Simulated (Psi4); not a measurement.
**C2H4B (SMILES B[C]=C): UHCTH/407-D3(BJ)/jun-cc-pVTZ (density fitting)**

Aim: the vertical doublet–quartet gap of C2H4B at UHCTH/407-D3(BJ)/jun-cc-pVTZ (density fitting), from 2 runs. 

The calculation is run with Psi4 1.11.

6 further runs of the same task are left out: 3 that didn't finish, 3 set aside as unsound or not needed.

### 1 The structure to begin with

C2H4B: 7 atoms, total charge 0, spin state doublet. SMILES: `B[C]=C`. Geometry: relaxed at GFN2-xTB.

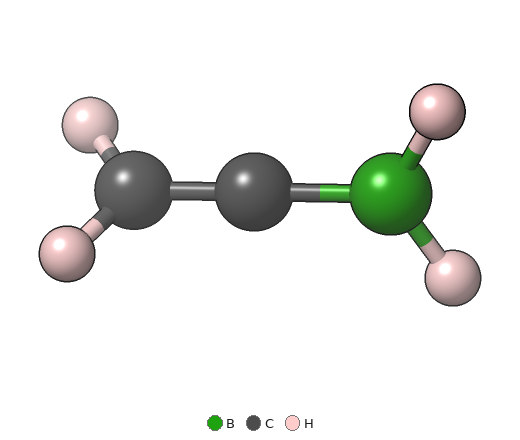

Viewed from a chosen angle; boron green, carbon dark grey, hydrogen pink.

### 2 Energy and one-electron properties at UHCTH/407-D3(BJ)/jun-cc-pVTZ (density fitting)

run.py reads:

```python
import psi4

psi4.set_memory(1600000000)
psi4.set_num_threads(1)
psi4.core.set_output_file('psi4.out', False)

molecule = psi4.geometry("""
0 2
B     -2.03302406     0.80381390    -1.46223228
C      0.10771439    -0.03868269     0.07471977
C      1.98751945    -0.78495444     1.42988017
H     -3.89731447    -0.39274178    -1.49721111
H     -1.86924149     2.66712166    -2.64954720
H      3.15302694    -2.39651288     0.93596245
H      2.55131924     0.14193733     3.16842820
units bohr
no_reorient
no_com
""")

options = {'reference': 'uks', 'scf_type': 'df'}
psi4.set_options(options)

e_tot, wfn = psi4.energy("hcth407-d3bj/jun-cc-pVTZ", return_wfn=True)
psi4.oeprop(wfn, "MULTIPOLE(3)", "ESP_AT_NUCLEI")
print('E =', round(e_tot, 9))
for k, v in sorted(psi4.core.scalar_variables().items()):
    print(f'{k:45s} {v:18.10f}')
```

Launch:

```sh
python run.py
```

psi4.out:

```text
[...]
  Running in c1 symmetry.
[...]
  Nuclear repulsion =   51.996406161948947
[...]
  Multiplicity = 2
[...]
  Nalpha       = 11
  Nbeta        = 10
[...]
    Number of basis functions: 173
[...]
   @DF-UKS iter   1:  -103.07346645712536   -4.25395e-01   4.40517e-03 ADIIS/DIIS
[...]
   @DF-UKS iter  10:  -103.42096605710104   -2.27456e-07   6.35513e-07 DIIS
[...]
   @S^2 Observed:                7.579555592E-01
[...]
    Orbital Energies [Eh]
    ---------------------
    Alpha Occupied:
       1A     -9.938789     2A     -9.915057     3A     -6.511851
       4A     -0.732602     5A     -0.562867     6A     -0.461589
       7A     -0.426390     8A     -0.359460     9A     -0.340589
      10A     -0.265340    11A     -0.227079
    Alpha Virtual:
      12A     -0.067676    13A     -0.033384    14A     -0.017447
      15A      0.012094    16A      0.021793    17A      0.026966
      18A      0.032751    19A      0.046163    20A      0.057609
      21A      0.068748    22A      0.088419    23A      0.093136
      24A      0.098386    25A      0.099983    26A      0.106906
[...]
  @DF-UKS Final Energy:  -103.42096605710104
   => Energetics <=
    Nuclear Repulsion Energy =             51.9964061619489470
    One-Electron Energy =                -239.9807946756663455
    Two-Electron Energy =                 100.9317737634244878
    DFT Exchange-Correlation Energy =     -16.3488305777540361
    Empirical Dispersion Energy =          -0.0195207290540923
    VV10 Nonlocal Energy =                  0.0000000000000000
    Total Energy =                       -103.4209660571010403
[...]
 Multipole Moments:
 ------------------------------------------------------------------------------------
     Multipole            Electronic (a.u.)      Nuclear  (a.u.)        Total (a.u.)
 ------------------------------------------------------------------------------------
 L = 1.  Multiply by 2.5417464519 to convert [e a0] to [Debye]
 Dipole X            :         -1.8723950            2.3440730            0.4716779
 Dipole Y            :          0.7163092           -0.9029490           -0.1866397
 Dipole Z            :         -1.3342540            1.6740706            0.3398166
 Magnitude           :                                                    0.6105651
 L = 2.  Multiply by 1.3450342976 to convert [e a0^2] to [Debye ang]
 Quadrupole XX       :        -94.1567157           79.5708824          -14.5858332
 Quadrupole XY       :         27.3434367          -28.2055369           -0.8621002
[...]
```

On the terminal:

```text
E = -103.420966057
CURRENT ENERGY                                   -103.4209660571
CURRENT REFERENCE ENERGY                         -103.4209660571
DD SOLVATION ENERGY                                 0.0000000000
DFT FUNCTIONAL TOTAL ENERGY                      -103.4014453280
DFT TOTAL ENERGY                                 -103.4209660571
DFT VV10 ENERGY                                     0.0000000000
DFT XC ENERGY                                     -16.3488305778
DISPERSION CORRECTION ENERGY                       -0.0195207291
ESP AT CENTER 1                                   -11.4650763700
ESP AT CENTER 2                                   -14.7377323493
ESP AT CENTER 3                                   -14.7488635784
ESP AT CENTER 4                                    -1.1546814723
ESP AT CENTER 5                                    -1.1547226172
ESP AT CENTER 6                                    -1.0703174799
ESP AT CENTER 7                                    -1.0703246206
GRID ELECTRONS ALPHA                               11.0000000719
GRID ELECTRONS BETA                                10.0000009578
GRID ELECTRONS TOTAL                               21.0000010297
HCTH407-D3(BJ) DISPERSION CORRECTION ENERGY        -0.0195207291
NUCLEAR REPULSION ENERGY                           51.9964061619
ONE-ELECTRON ENERGY                              -239.9807946757
PCM POLARIZATION ENERGY                             0.0000000000
PE ENERGY                                           0.0000000000
SCF ITERATION ENERGY                             -103.4209660571
SCF ITERATIONS                                     10.0000000000
SCF TOTAL ENERGY                                 -103.4209660571
TWO-ELECTRON ENERGY                               100.9317737634
XC GRID RADIAL POINTS                              75.0000000000
XC GRID SPHERICAL POINTS                          302.0000000000
XC GRID TOTAL POINTS                           153476.0000000000
```

Wall time 20 s (1 thread of AMD EPYC 7B13 (Zen 3), shared host); peak memory 0.98 GiB.

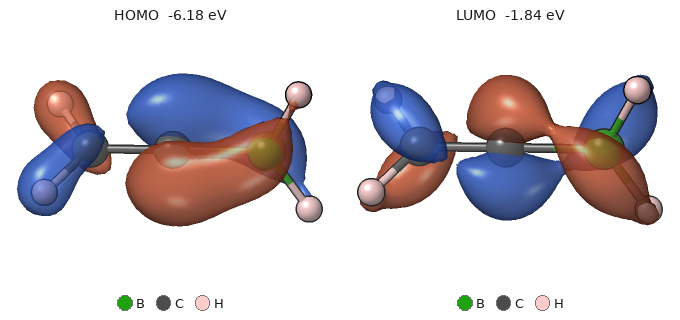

Frontier orbitals of this run (spin up), surfaces at ±0.2 Å^-3/2.

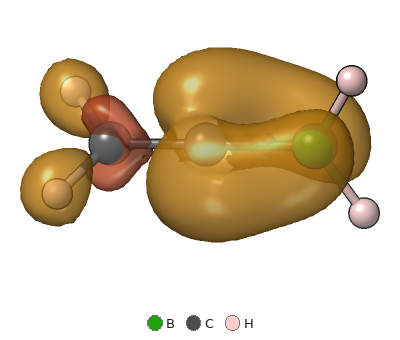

Spin density, surfaces at ±0.03 e/Å³.

### 3 The quartet

job.in reads:

```
memory 1.6 GB

molecule {
  0 4
  B     -1.075830     0.425360    -0.773780
  C      0.057000    -0.020470     0.039540
  C      1.051750    -0.415380     0.756660
  H     -2.062370    -0.207830    -0.792290
  H     -0.989160     1.411380    -1.402080
  H      1.668510    -1.268180     0.495290
  H      1.350100     0.075110     1.676660
  no_reorient
  no_com
}

set globals {
  reference uks
  scf_type  df
}

energy_value, wavefunction = energy("hcth407-d3bj/jun-cc-pVTZ", return_wfn=True)
oeprop(wavefunction, "MULTIPOLE(3)", "ESP_AT_NUCLEI", title="HCTH407-D3BJ")
```

Launch:

```sh
psi4 -i job.in -o job.out -n 1
```

job.out:

```text
[...]
  Running in c1 symmetry.
[...]
  Nuclear repulsion =   51.996406147714772
[...]
  Multiplicity = 4
[...]
  Nalpha       = 12
  Nbeta        = 9
[...]
    Number of basis functions: 173
[...]
   @DF-UKS iter   1:  -102.87377909189554   -2.25708e-01   4.64038e-03 DIIS/ADIIS
[...]
   @DF-UKS iter  11:  -103.25933677889454   -1.05931e-07   9.71398e-07 DIIS
[...]
   @S^2 Observed:                3.762709065E+00
[...]
    Orbital Energies [Eh]
    ---------------------
    Alpha Occupied:
       1A     -9.940222     2A     -9.927646     3A     -6.506897
       4A     -0.776689     5A     -0.574439     6A     -0.479957
       7A     -0.449594     8A     -0.365838     9A     -0.365340
      10A     -0.301228    11A     -0.237401    12A     -0.098258
    Alpha Virtual:
      13A     -0.050177    14A     -0.027739    15A      0.002911
      16A      0.004458    17A      0.014061    18A      0.021328
      19A      0.032347    20A      0.042772    21A      0.062585
      22A      0.077755    23A      0.084928    24A      0.091432
      25A      0.091873    26A      0.092787    27A      0.112835
[...]
  @DF-UKS Final Energy:  -103.25933677889454
   => Energetics <=
    Nuclear Repulsion Energy =             51.9964061477147723
    One-Electron Energy =                -239.6644985970349069
    Two-Electron Energy =                 100.8290487637292188
    DFT Exchange-Correlation Energy =     -16.4007723642564756
    Empirical Dispersion Energy =          -0.0195207290471250
    VV10 Nonlocal Energy =                  0.0000000000000000
    Total Energy =                       -103.2593367788945358
[...]
 Multipole Moments:
 ------------------------------------------------------------------------------------
     Multipole            Electronic (a.u.)      Nuclear  (a.u.)        Total (a.u.)
 ------------------------------------------------------------------------------------
 L = 1.  Multiply by 2.5417464519 to convert [e a0] to [Debye]
 Dipole X            :         -1.7713859            2.3440730            0.5726871
 Dipole Y            :          0.6771158           -0.9029489           -0.2258331
 Dipole Z            :         -1.2620687            1.6740706            0.4120019
 Magnitude           :                                                    0.7407541
 L = 2.  Multiply by 1.3450342976 to convert [e a0^2] to [Debye ang]
 Quadrupole XX       :        -94.9496788           79.5708825          -15.3787963
 Quadrupole XY       :         27.6648685          -28.2055369           -0.5406684
[...]
```

Wall time 22 s (1 thread of AMD EPYC 7B13 (Zen 3), shared host); peak memory 0.99 GiB.

### 4 Outcome

At UHCTH/407-D3(BJ)/jun-cc-pVTZ (density fitting):

```
                                        quantity          value
                           doublet: total energy  -103.42097 Eh
                          doublet: dipole moment         1.55 D
     doublet: HOMO energy (highest over α and β)       -6.18 eV
      doublet: LUMO energy (lowest over α and β)       -4.71 eV
                      doublet: dispersion energy  -51.25 kJ/mol
                                   doublet: ⟨S²⟩          0.758
                           quartet: total energy  -103.25934 Eh
                          quartet: dipole moment         1.88 D
     quartet: HOMO energy (highest over α and β)       -2.67 eV
                      quartet: dispersion energy  -51.25 kJ/mol
                                   quartet: ⟨S²⟩          3.763
vertical energy of the quartet above the doublet       4.398 eV
```

What this shows: At this shape the quartet lies 4.40 eV (424 kJ/mol) above the doublet.
